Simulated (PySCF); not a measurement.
Geometry relaxation of C2H4AlBr

- system: C2H4AlBr, SMILES C=[CH][AlH][Br]
- method: PBE0-D3(BJ)/def2-SVP geometry optimisation, gas phase (PySCF 2.14.0)

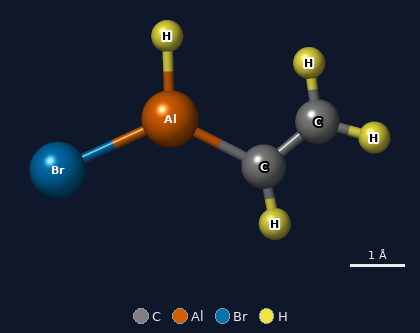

*The structure as given in the input (ball-and-stick view, seen on its broad side). Sticks mark near contacts.*

Bond lengths as drawn: Al–Br 2.30 Å, Al–C 1.96 Å, Al–H 1.54 Å, C–C 1.31 Å and C–H 1.08 to 1.10 Å.

### Input file
```
{"job": {"xc": "PBE0", "basis": "def2-SVP", "d3": "d3bj", "grid": 1, "shake": 0.01, "kind": "geom"}, "charge": 0, "multiplicity": 1}
C     -1.386010     0.037790     0.246570
C     -0.403110    -0.611880    -0.320150
Al     1.333450     0.247640    -0.058030
Br     3.396240    -0.457360    -0.784520
H     -2.443260    -0.259060     0.191020
H     -1.225060     0.991520     0.778780
H     -0.618330    -1.533430    -0.850100
H      1.401210     1.565630     0.743960
```

The first line tells a small driver script what to run in PySCF; the rest is the geometry in Å.

Run on 1 CPU thread, shared host.

Launch command:
```bash
OMP_NUM_THREADS=1 python <driver script> task.json out
```

### What the program printed
```
step   0  E = -2894.28545777  max force = 0.042110
step   1  E = -2894.28916331  max force = 0.005367
step   2  E = -2894.28940616  max force = 0.002710
step   3  E = -2894.28938869  max force = 0.001753
step   4  E = -2894.28941278  max force = 0.001099
step   5  E = -2894.28944433  max force = 0.000495
step   6  E = -2894.28944093  max force = 0.000534
step   7  E = -2894.28944125  max force = 0.000195
optimisation converged
```

### Trajectory as extended XYZ (Å, eV, eV/Å), 8 frames, from step=0 to step=7
```
8
Properties=species:S:1:pos:R:3:forces:R:3 step=0 energy=-78757.51884
C    -1.3860    0.0378    0.2466   -1.8357   1.4956   0.8941
C    -0.4031   -0.6119   -0.3201    2.1654  -0.7123  -0.6882
Al    1.3335    0.2476   -0.0580    0.2445  -0.6237  -0.3883
Br    3.3962   -0.4574   -0.7845   -0.4986   0.0165   0.0878
H    -2.4433   -0.2591    0.1910    0.0514  -0.1387   0.0299
H    -1.2251    0.9915    0.7788   -0.0173  -0.1499   0.0116
H    -0.6183   -1.5334   -0.8501   -0.0264  -0.3599  -0.2360
H     1.4012    1.5656    0.7440   -0.0834   0.4725   0.2889
8
Properties=species:S:1:pos:R:3:forces:R:3 step=1 energy=-78757.61968
C    -1.4131    0.0505    0.2530   -0.1197   0.0411  -0.1759
C    -0.3540   -0.5623   -0.3020    0.1085   0.1366   0.1556
Al    1.3596    0.2974   -0.0322    0.1428  -0.2760  -0.1550
Br    3.2743   -0.6162   -0.8544   -0.1543   0.0689   0.0222
H    -2.4377   -0.3291    0.1527   -0.0253  -0.0545   0.0615
H    -1.3253    0.9965    0.8032    0.0415  -0.0131   0.0529
H    -0.5292   -1.4972   -0.8469    0.0270  -0.0145  -0.0274
H     1.4807    1.6411    0.7737   -0.0205   0.1114   0.0660
8
Properties=species:S:1:pos:R:3:forces:R:3 step=2 energy=-78757.62629
C    -1.4365    0.0501    0.2463    0.0345   0.0843   0.0623
C    -0.3434   -0.5307   -0.2779   -0.1394  -0.0410   0.0118
Al    1.3835    0.2974   -0.0289    0.0315   0.0177  -0.0192
Br    3.2513   -0.6398   -0.8989   -0.0661   0.0050  -0.0148
H    -2.4465   -0.3703    0.1477    0.0405  -0.0197  -0.0265
H    -1.3824    0.9897    0.8127    0.0136  -0.0011   0.0043
H    -0.5036   -1.4668   -0.8265    0.0779  -0.0487  -0.0341
H     1.5327    1.6511    0.7727    0.0076   0.0036   0.0163
8
Properties=species:S:1:pos:R:3:forces:R:3 step=3 energy=-78757.62581
C    -1.4356    0.0545    0.2528    0.0072  -0.0673   0.0284
C    -0.3383   -0.5251   -0.2635   -0.0901   0.0131   0.0091
Al    1.3845    0.3084   -0.0240   -0.0121   0.0753   0.0141
Br    3.1978   -0.6606   -0.9518    0.0392  -0.0037  -0.0274
H    -2.4349   -0.3875    0.1449   -0.0078   0.0533   0.0051
H    -1.3933    0.9937    0.8213    0.0096  -0.0187  -0.0204
H    -0.4825   -1.4640   -0.8151    0.0419   0.0013   0.0085
H     1.5576    1.6614    0.7826    0.0121  -0.0534  -0.0174
8
Properties=species:S:1:pos:R:3:forces:R:3 step=4 energy=-78757.62646
C    -1.4350    0.0502    0.2615    0.0266   0.0111   0.0037
C    -0.3406   -0.5318   -0.2573   -0.0565  -0.0120  -0.0045
Al    1.3816    0.3099   -0.0308   -0.0249   0.0320   0.0158
Br    3.1871   -0.6496   -0.9836    0.0352  -0.0063  -0.0171
H    -2.4428   -0.3721    0.1579    0.0065  -0.0136  -0.0057
H    -1.3797    0.9924    0.8224   -0.0028   0.0046   0.0095
H    -0.4770   -1.4723   -0.8085    0.0054   0.0118   0.0122
H     1.5616    1.6541    0.7855    0.0106  -0.0277  -0.0139
8
Properties=species:S:1:pos:R:3:forces:R:3 step=5 energy=-78757.62732
C    -1.4362    0.0532    0.2697    0.0029  -0.0030  -0.0213
C    -0.3457   -0.5308   -0.2536    0.0254   0.0005  -0.0059
Al    1.3822    0.3064   -0.0405   -0.0138  -0.0037   0.0079
Br    3.1918   -0.6444   -1.0006   -0.0073  -0.0053  -0.0046
H    -2.4426   -0.3715    0.1648   -0.0071   0.0011   0.0167
H    -1.3805    0.9961    0.8296    0.0021  -0.0017   0.0050
H    -0.4840   -1.4721   -0.8023   -0.0126   0.0040   0.0018
H     1.5703    1.6438    0.7801    0.0104   0.0080   0.0005
8
Properties=species:S:1:pos:R:3:forces:R:3 step=6 energy=-78757.62723
C    -1.4365    0.0552    0.2734   -0.0037  -0.0014   0.0028
C    -0.3470   -0.5280   -0.2522    0.0274   0.0028  -0.0087
Al    1.3828    0.3068   -0.0441   -0.0088  -0.0139  -0.0021
Br    3.1825   -0.6529   -1.0148   -0.0085   0.0025   0.0033
H    -2.4431   -0.3710    0.1744   -0.0022   0.0026   0.0066
H    -1.3793    0.9975    0.8341   -0.0005   0.0015   0.0005
H    -0.4862   -1.4695   -0.7999   -0.0110  -0.0020  -0.0030
H     1.5820    1.6426    0.7762    0.0073   0.0079   0.0005
8
Properties=species:S:1:pos:R:3:forces:R:3 step=7 energy=-78757.62724
C    -1.4353    0.0570    0.2763   -0.0038  -0.0004   0.0100
C    -0.3484   -0.5276   -0.2536    0.0095   0.0018  -0.0056
Al    1.3821    0.3051   -0.0472   -0.0007  -0.0062  -0.0021
Br    3.1790   -0.6578   -1.0190   -0.0023   0.0004   0.0005
H    -2.4432   -0.3675    0.1827    0.0016   0.0008   0.0002
H    -1.3744    0.9990    0.8371    0.0002   0.0014  -0.0001
H    -0.4913   -1.4689   -0.8009   -0.0059   0.0003  -0.0014
H     1.5868    1.6415    0.7717    0.0012   0.0017  -0.0014
```

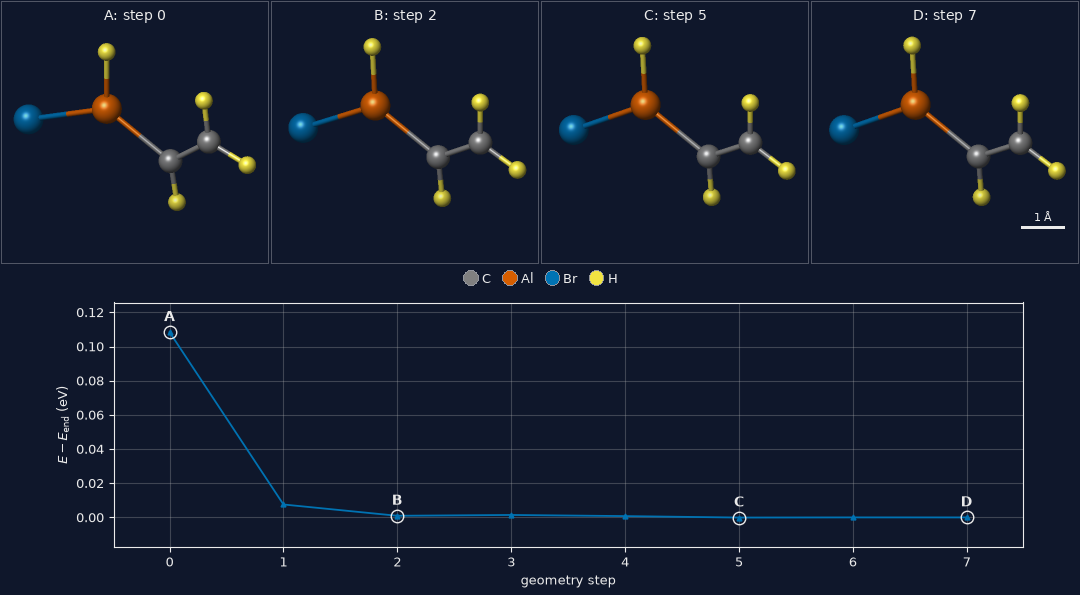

*Frames of the relaxation (ball-and-stick view, seen at a tilt) above the curves, on which the letters mark them (steps are counted from 0).*

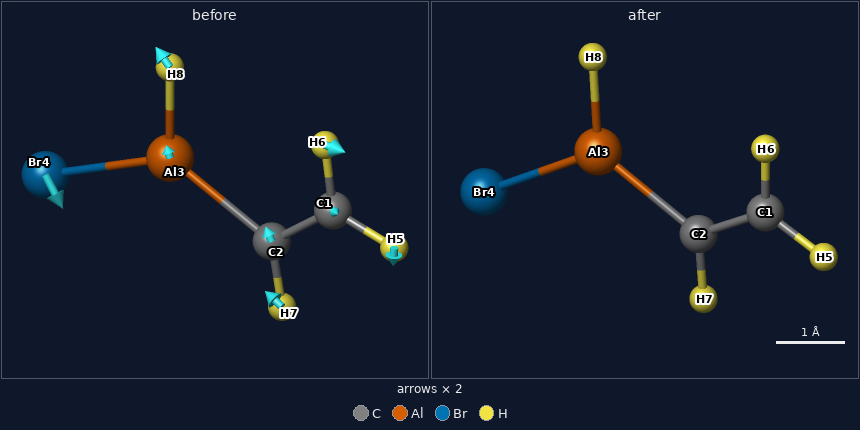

*Before (left) and after (right) the relaxation, at one scale (ball-and-stick view, seen at a tilt). The teal arrows give the displacements, magnified 2 times.*

The energy falls by 0.108 eV in 7 geometry steps. The largest force component goes from 2.2 to 0.01 eV/Å. The largest move after the best rigid fit is that of Br4, 0.28 Å. By element the largest moves are Br 0.28 Å, H 0.19 Å, C 0.12 Å, Al 0.10 Å. Among the contacts that change: Al3–Br4 2.298 → 2.258 Å, Al3–H8 1.544 → 1.581 Å, C1–C2 1.307 → 1.343 Å, C2–Al3 1.955 → 1.931 Å. Among the angles that change: C2–Al3–Br4 128.3° → 118.9°, C1–C2–Al3 113.0° → 119.7°, Br4–Al3–H8 112.7° → 118.7°. (Atoms are counted from 1 in the order of the input.)

### Results in brief

- outcome: converged
- total energy: −2894.289441 hartree
- dipole moment: 2.05 D
- point group: C1
- wall time: 28 s
- peak memory: 0.4 GiB

Hardware: one thread of Arm Neoverse V1. The machine was shared with other jobs.
